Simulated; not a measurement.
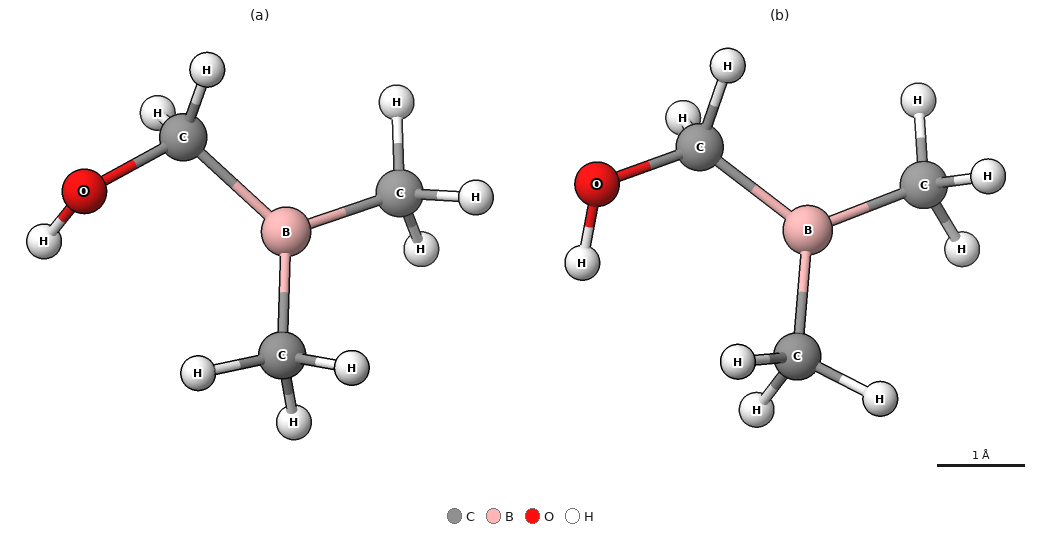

The structure of C3H9BO (coarse preliminary run) before (left) and after (right) a relaxation, at one scale.

The picture is a ball-and-stick view, seen at a tilt.

The start comes from a force field.

Level of theory: RKS PBE-D4/def2-SVP.

Input file:
```yaml
crystal:
  periodic: [false, false, false]
  atoms:
    - {symbol: C, position_ang: [-1.267800, 0.663700, 0.559900]}
    - {symbol: B, position_ang: [0.080600, 0.044700, 0.161400]}
    - {symbol: C, position_ang: [1.105100, -0.229700, 1.307600]}
    - {symbol: C, position_ang: [0.541300, -0.325400, -1.350000]}
    - {symbol: O, position_ang: [-0.566900, -0.036900, -2.256700]}
    - {symbol: H, position_ang: [-1.850500, 0.060900, 1.257700]}
    - {symbol: H, position_ang: [-1.109000, 1.692000, 1.037600]}
    - {symbol: H, position_ang: [-1.916200, 0.882200, -0.350900]}
    - {symbol: H, position_ang: [2.063100, -0.670700, 0.945800]}
    - {symbol: H, position_ang: [0.696200, -0.923100, 2.089000]}
    - {symbol: H, position_ang: [1.389900, 0.724800, 1.841700]}
    - {symbol: H, position_ang: [0.742500, -1.410200, -1.382900]}
    - {symbol: H, position_ang: [1.319300, 0.269800, -1.651700]}
    - {symbol: H, position_ang: [-1.240600, -0.771300, -2.179800]}
basis:
  gaussian: {orbitals: def2-SVP}
hamiltonian: {xc: pbe, dispersion: d4}
relax: {f_tol: 0.03, max_steps: 200}
```

Command:
```bash
dft run in.yaml --threads 4 --pin off --events-out ev --progress --plain --max-ram 10444MiB
```

> Summarise the run.

H6 moves most after the best rigid fit: 0.68 Å. Largest moves by element: H 0.68 Å, C 0.15 Å, O 0.15 Å, B 0.03 Å. Among the contacts that change: C4–H13 1.025 → 1.117 Å, B2–C4 1.623 → 1.580 Å, C1–B2 1.536 → 1.576 Å, C4–O5 1.461 → 1.423 Å. Among the angles between lasting bonds that change: H12–C4–H13 115.1° → 102.5°, B2–C4–O5 108.5° → 119.2°, B2–C1–H6 114.3° → 106.7°. Among other motions, groups turn about C1–B2 by about 35°, C4–O5 by about 35°. Over 22 accepted moves (26 points after the start) the energy falls by 11.7 kcal/mol. Largest force component: 5.2 eV/Å at the start, 0.012 eV/Å at the end. The line search rejected the trial steps at points 3, 9, 14, 17 of the run, counted from 0. The run took 52 s on 4 threads of Arm Neoverse N1, with other jobs on the host.
